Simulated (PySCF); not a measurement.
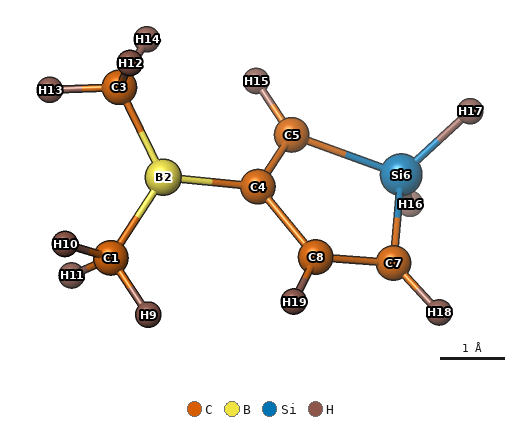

**Figure 1.** The structure as given in the input (ball-and-stick view, seen at a tilt; atoms are numbered from 1 in the order of the input).

# NMR shielding calculation of C₆H₁₁BSi

C₆H₁₁BSi, SMILES CB(C)C1=C[SiH2]C=C1, computed with GIAO PBE0/pcSseg-1 NMR shielding, non-relativistic, IEF-PCM acetonitrile (PySCF 2.14.0).

The geometry comes from this level: PBE0-D3(BJ)/def2-SVP. It belongs to a series of runs on one base structure; here: solvent acetonitrile. Figures and captions count atoms from 1; the log counts them from 0 in places.

**Input file**
```
{"job": {"kind": "nmr", "xc": "PBE0", "basis": "pcSseg-1", "solvent": "acetonitrile", "pop": false}, "charge": 0, "multiplicity": 1}
C     -1.862584    -1.407317     0.758825
B     -1.270355    -0.108192     0.098942
C     -2.256022     0.959866    -0.497084
C      0.285379     0.107290     0.015218
C      0.875327     0.764420    -1.022277
Si     2.737770     0.643701    -0.820083
C      2.570536    -0.323594     0.769660
C      1.249238    -0.485981     0.988873
H     -1.191374    -1.955082     1.435731
H     -2.827056    -1.230862     1.261602
H     -2.090060    -2.090755    -0.083132
H     -2.513775     1.631573     0.345397
H     -3.208780     0.532794    -0.846826
H     -1.829625     1.603944    -1.280181
H      0.288146     1.241573    -1.810839
H      3.415492    -0.101372    -1.926635
H      3.411333     1.972206    -0.676836
H      3.329113    -0.721319     1.446898
H      0.860766    -1.026641     1.859659
```

The first line tells a small driver script what to run in PySCF; the rest is the geometry in Å.

Hardware: 1 CPU thread, shared host.

Run as:
```bash
OMP_NUM_THREADS=1 python <driver script> task.json out
```

**Log**
```
coarse grid: 16048 points
cycle   1  E = -548.9724959673  dE =  7.243e-01  |g| = 5.111e-01  |ddm| = 3.889e+00
cycle   2  E = -548.9667334614  dE =  5.763e-03  |g| = 5.346e-01  |ddm| = 9.618e-01
cycle   3  E = -549.0442683095  dE = -7.753e-02  |g| = 3.575e-02  |ddm| = 5.080e-01
cycle   4  E = -549.0442959558  dE = -2.765e-05  |g| = 3.517e-02  |ddm| = 5.471e-02
cycle   5  E = -549.0446173641  dE = -3.214e-04  |g| = 4.017e-03  |ddm| = 2.871e-02
cycle   6  E = -549.0446211870  dE = -3.823e-06  |g| = 1.383e-03  |ddm| = 4.819e-03
final grid: 149480 points
cycle   7  E = -549.0896529102  dE = -3.610e-05  |g| = 8.244e-03  |ddm| = 3.367e-02
cycle   8  E = -549.0896491877  dE =  3.723e-06  |g| = 9.104e-03  |ddm| = 1.539e-02
cycle   9  E = -549.0896712714  dE = -2.208e-05  |g| = 6.966e-04  |ddm| = 8.025e-03
cycle  10  E = -549.0896713720  dE = -1.006e-07  |g| = 3.070e-04  |ddm| = 7.857e-04
cycle  11  E = -549.0896713970  dE = -2.501e-08  |g| = 5.542e-05  |ddm| = 2.850e-04
cycle  12  E = -549.0896713976  dE = -6.138e-10  |g| = 2.369e-05  |ddm| = 6.929e-05
```

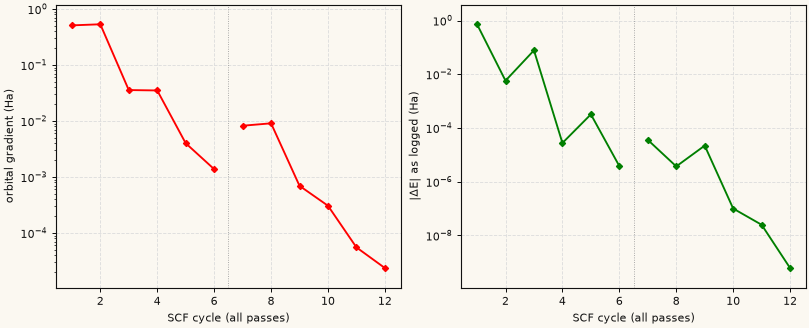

**Figure 2.** Convergence of the self-consistent field: orbital gradient and size of the energy change against the SCF cycle. The dotted line marks the change from a coarse to the final integration grid. The first 6 cycles use a coarse grid, the final grid takes over at cycle 7, and the field converges after 12 cycles in all.

```
converged SCF energy = -549.0896713976

GIAO shielding tensors (ppm)
atom      isotropic    diamagn.    paramagn.     s11        s22        s33       span
  0 C      172.247     254.674     -82.426    151.657    177.669    187.417     35.760
  1 B       25.422     188.510    -163.088    -43.458      3.224    116.500    159.958
  2 C      171.220     254.572     -83.352    152.643    175.221    185.797     33.154
  3 C        4.412     258.506    -254.094   -126.300     -2.342    141.877    268.177
  4 C       29.797     258.853    -229.056    -87.914     10.892    166.413    254.328
  5 Si     390.726     881.781    -491.055    305.226    404.824    462.128    156.901
  6 C       52.456     262.093    -209.637    -58.077     46.739    168.705    226.782
  7 C       20.470     255.479    -235.009   -102.941     28.201    136.150    239.091
  8 H       29.890      32.573      -2.683     25.047     29.188     35.435     10.389
  9 H       30.026      29.694       0.332     25.957     29.422     34.698      8.741
 10 H       30.638      30.093       0.544     27.165     28.687     36.061      8.896
 11 H       30.618      29.977       0.641     26.997     28.657     36.201      9.203
 12 H       30.147      29.867       0.280     26.226     29.467     34.747      8.521
 13 H       29.874      32.540      -2.666     25.221     29.400     35.001      9.780
 14 H       23.745      33.382      -9.637     19.783     23.502     27.951      8.169
 15 H       26.576      28.156      -1.579     23.560     24.497     31.672      8.112
 16 H       26.525      28.104      -1.579     23.386     24.563     31.624      8.238
 17 H       24.725      30.053      -5.328     23.896     24.170     26.108      2.212
 18 H       23.318      33.155      -9.838     19.748     21.434     28.771      9.023
```

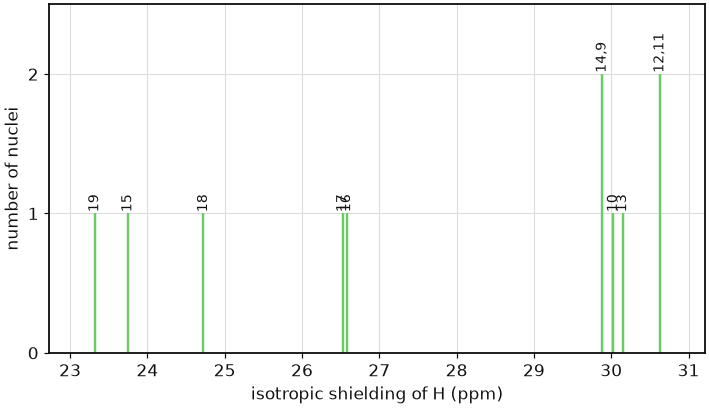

**Figure 3.** Isotropic shieldings of the hydrogen nuclei in this fixed geometry, labelled by atom number; shielding grows to the right, so chemical shift grows to the left. The least shielded is H19 (23.3 ppm), the most shielded H11 (30.6 ppm).

**Key numbers**

| quantity | value |
| --- | --- |
| outcome | converged |
| total energy | −549.089671 hartree |
| HOMO | −6.86 eV |
| LUMO | −1.97 eV |
| dipole moment | 0.57 D |
| isotropic shielding, C | 4.4 to 172.2 ppm |
| isotropic shielding, B | 25.4 ppm |
| isotropic shielding, Si | 390.7 ppm |
| isotropic shielding, H | 23.3 to 30.6 ppm |
| wall time | 55 s |
| peak memory | 1.3 GiB |

Hardware used: one thread of Arm Neoverse N1. The machine was shared with other jobs.
